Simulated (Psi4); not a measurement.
# C2H6AlF (SMILES [CH3][Al]([CH3])[F]): HF/3-21G

Aim: the vertical ionisation energy of C2H6AlF at HF/3-21G, from 2 runs. 

The calculation is run with Psi4 1.11.

7 further runs of the same task are left out: 6 that didn't finish, 1 set aside as unsound or not needed.

## (1) The structure to begin with

C2H6AlF has 10 atoms, charge 0, and is taken as a singlet. As SMILES, `[CH3][Al]([CH3])[F]`. The shape is that of a PBE0-D4/def2-TZVP optimisation.

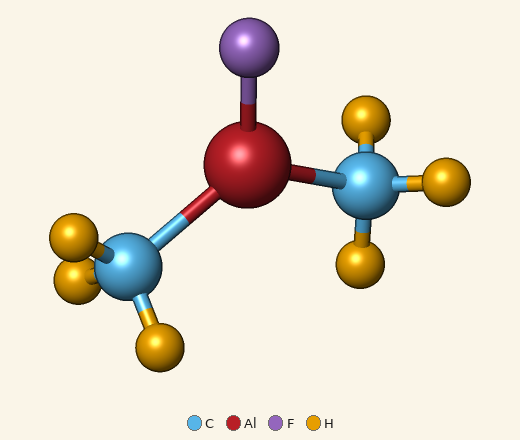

The structure, seen from a chosen angle (carbon blue, aluminium red, fluorine purple, hydrogen amber).

## (2) A single-point energy at HF/3-21G

c2h6alf.json reads:

```json
{
 "schema_name": "qcschema_input",
 "schema_version": 1,
 "molecule": {
  "schema_name": "qcschema_molecule",
  "schema_version": 2,
  "symbols": ["C", "Al", "C", "F", "H", "H", "H", "H", "H", "H"],
  "geometry": [-1.07090779, 2.66942712, -1.62232988, -0.54537496, -0.84149504, -0.68842723, 1.50176535, -2.06565963, 2.1017534, -1.97911017, -3.02469564, -2.42130608, -2.23819162, 2.8669035, -3.31250092, -1.99177134, 3.71028827, -0.08843918, 0.73151298, 3.6231719, -1.97249613, 0.35791413, -3.16850379, 3.42645141, 2.39957423, -0.53630427, 3.15962208, 2.9918144, -3.33026435, 1.42371966],
  "molecular_charge": 0,
  "molecular_multiplicity": 1,
  "fix_symmetry": "c1"
 },
 "driver": "energy",
 "model": {
  "method": "hf",
  "basis": "3-21G"
 },
 "keywords": {
  "puream": true,
  "e_convergence": 1e-09,
  "d_convergence": 1e-08,
  "scf_type": "pk"
 }
}
```

Started as:

```
psi4 --qcschema c2h6alf.json -n 1 --memory 1600MB
```

stdout:

```text
[...]
  Running in c1 symmetry.
[...]
  Nuclear repulsion =  153.324374769205093
[...]
  Multiplicity = 1
[...]
  Nalpha       = 20
  Nbeta        = 20
[...]
    Number of basis functions: 52
[...]
   @RHF iter   1:  -418.27444090082179   -1.24275e+00   9.79939e-03 DIIS/ADIIS
[...]
   @RHF iter  10:  -418.39597132957130   -2.67164e-12   5.85879e-09 DIIS
[...]
    Orbital Energies [Eh]
    ---------------------
    Doubly Occupied:
       1A    -58.072320     2A    -26.081933     3A    -11.138916
       4A    -11.138667     5A     -4.874353     6A     -3.179825
       7A     -3.178087     8A     -3.176614     9A     -1.491599
      10A     -0.931835    11A     -0.920870    12A     -0.623511
      13A     -0.578991    14A     -0.574179    15A     -0.550249
      16A     -0.543319    17A     -0.539449    18A     -0.535624
      19A     -0.478962    20A     -0.401418
[...]
  @RHF Final Energy:  -418.39597132957130
   => Energetics <=
    Nuclear Repulsion Energy =            153.3243747692050931
    One-Electron Energy =                -885.4192520821375183
    Two-Electron Energy =                 313.6989059833611577
    Total Energy =                       -418.3959713295712959
[...]
 Multipole Moments:
 ------------------------------------------------------------------------------------
     Multipole            Electronic (a.u.)      Nuclear  (a.u.)        Total (a.u.)
 ------------------------------------------------------------------------------------
 L = 1.  Multiply by 2.5417464519 to convert [e a0] to [Debye]
 Dipole X            :         -3.1695386            3.5448471            0.3753086
 Dipole Y            :         -4.7489124            5.3152959            0.5663835
 Dipole Z            :         -3.8677473            4.3220312            0.4542838
 Magnitude           :                                                    0.8173253
[...]
```

The result, in JSON:

```text
{
 "driver": "energy",
 "model": {
  "method": "hf",
  "basis": "3-21G"
 },
 "success": true,
 "return_result": -418.3959713295713,
 "properties": {
  "calcinfo_nbasis": 52,
  "calcinfo_nmo": 52,
  "calcinfo_nalpha": 20,
  "calcinfo_nbeta": 20,
  "calcinfo_natom": 10,
  "nuclear_repulsion_energy": 153.3243747692051,
  "return_energy": -418.3959713295713,
  "scf_one_electron_energy": -885.4192520821375,
  "scf_two_electron_energy": 313.69890598336116,
  "scf_dipole_moment": [0.37530856911180077, 0.5663835308908354, 0.4542838389097543],
  "scf_total_energy": -418.3959713295713,
  "scf_iterations": 10
 }
}
```

Run time: 2.4 s. Hardware: 1 thread of Intel Xeon Platinum 8259CL at 2.50GHz (Skylake/Cascade Lake), shared host; peak memory 0.2 GiB.

## (3) The doublet cation: energy and gradient at UHF/3-21G

calc.in reads:

```
memory 1600 mb

molecule geom {
  1 2
  C
  Al 1 1.942515
  C 2 1.942482 1 126.31236
  F 2 1.658684 3 116.29777 1 -179.82477
  H 1 1.091982 2 112.38896 4 -2.5898
  H 1 1.095308 5 107.89018 2 -122.52743
  H 1 1.094894 5 108.06182 6 -114.58565
  H 3 1.094705 2 110.86475 4 -59.27421
  H 3 1.092732 8 107.88994 2 123.76978
  H 3 1.094668 9 107.90856 8 -114.58398
  symmetry c1
  no_reorient
  no_com
}

set {
  basis 3-21G
  reference uhf
  puream true
  e_convergence 1e-09
  d_convergence 1e-08
  scf_type pk
  maxiter 100
}

e_tot, wfn = gradient('hf', return_wfn=True)
oeprop(wfn, 'WIBERG_LOWDIN_INDICES', 'LOWDIN_CHARGES', 'DIPOLE', title='HF')
print_variables()
```

Started as:

```
psi4 calc.in calc.out -n 1
```

calc.out:

```text
[...]
  Running in c1 symmetry.
[...]
  Nuclear repulsion =  153.324376353988669
[...]
  Multiplicity = 2
[...]
  Nalpha       = 20
  Nbeta        = 19
[...]
    Number of basis functions: 52
[...]
   @UHF iter   1:  -417.93900012584459   -9.07308e-01   7.96336e-03 ADIIS/DIIS
[...]
   @UHF iter  17:  -418.03753546303113   -2.04636e-12   4.94627e-09 DIIS
[...]
   @S^2 Observed:                8.130239232E-01
[...]
    Orbital Energies [Eh]
    ---------------------
    Alpha Occupied:
       1A    -58.348986     2A    -26.294378     3A    -11.422433
       4A    -11.421145     5A     -5.147149     6A     -3.455601
       7A     -3.450679     8A     -3.449346     9A     -1.697960
      10A     -1.212386    11A     -1.200344    12A     -0.838401
      13A     -0.809556    14A     -0.805532    15A     -0.805103
      16A     -0.795644    17A     -0.777645    18A     -0.770347
      19A     -0.751727    20A     -0.706234
    Alpha Virtual:
      21A     -0.105926    22A     -0.074801    23A      0.012630
      24A      0.024386    25A      0.084719    26A      0.094411
[...]
  @UHF Final Energy:  -418.03753546303113
   => Energetics <=
    Nuclear Repulsion Energy =            153.3243763539886686
    One-Electron Energy =                -875.4801848623365004
    Two-Electron Energy =                 304.1182730453166982
    Total Energy =                       -418.0375354630311335
  UHF NO Occupations:
  HONO-2 :   18  A 1.9995675
  HONO-1 :   19  A 1.9700800
[...]
  -Total Gradient:
     Atom            X                  Y                   Z
    ------   -----------------  -----------------  -----------------
       1       -0.000438238604     0.021434193604     0.079678520625
       2       -0.000069165456    -0.064960350206    -0.032325340956
       3        0.000011554648     0.074239117353    -0.035473477882
       4        0.000033325088     0.014116755810     0.006963318664
       5        0.000432076242    -0.005603867057    -0.019940651750
       6        0.000536861984    -0.000937063279    -0.011667483927
       7       -0.000536466579    -0.001208226464    -0.011196496629
       8       -0.003616472562    -0.013992449724     0.010203062937
       9       -0.000018147820    -0.009011863390     0.003582688682
      10        0.003664673060    -0.014076246646     0.010175860237
[...]
 Multipole Moments:
 ------------------------------------------------------------------------------------
     Multipole            Electronic (a.u.)      Nuclear  (a.u.)        Total (a.u.)
 ------------------------------------------------------------------------------------
 L = 1.  Multiply by 2.5417464519 to convert [e a0] to [Debye]
 Dipole X            :         -0.0011817           -0.0019957           -0.0031774
 Dipole Y            :          4.9208297           -6.8855584           -1.9647287
 Dipole Z            :          2.4904714           -3.4766863           -0.9862149
 Magnitude           :                                                    2.1983605
[...]
```

Run time: 3 s. Hardware: 1 thread of Intel Xeon Platinum 8259CL at 2.50GHz (Skylake/Cascade Lake), shared host; peak memory 0.19 GiB.

## (4) Outcome

Level: HF/3-21G.

| quantity | value |
| --- | --- |
| singlet C2H6AlF: total energy | -418.39597 Eh |
| singlet C2H6AlF: dipole moment | 2.08 D |
| singlet C2H6AlF: HOMO energy | -10.92 eV |
| singlet C2H6AlF: LUMO energy | 2.58 eV |
| singlet C2H6AlF: HOMO–LUMO gap | 13.50 eV |
| doublet cation: total energy | -418.03754 Eh |
| doublet cation: HOMO energy (highest over α and β) | -17.38 eV |
| doublet cation: LUMO energy (lowest over α and β) | -8.61 eV |
| doublet cation: ⟨S²⟩ | 0.813 |
| doublet cation: largest force on an atom | 4.243 eV/Å |
| vertical ionisation energy (to the doublet cation) | 9.754 eV |

**Reading.** The vertical ionisation energy comes to 9.75 eV (941 kJ/mol). −ε(HOMO) before ionisation, 10.92 eV, is 1.17 eV above this ionisation energy.
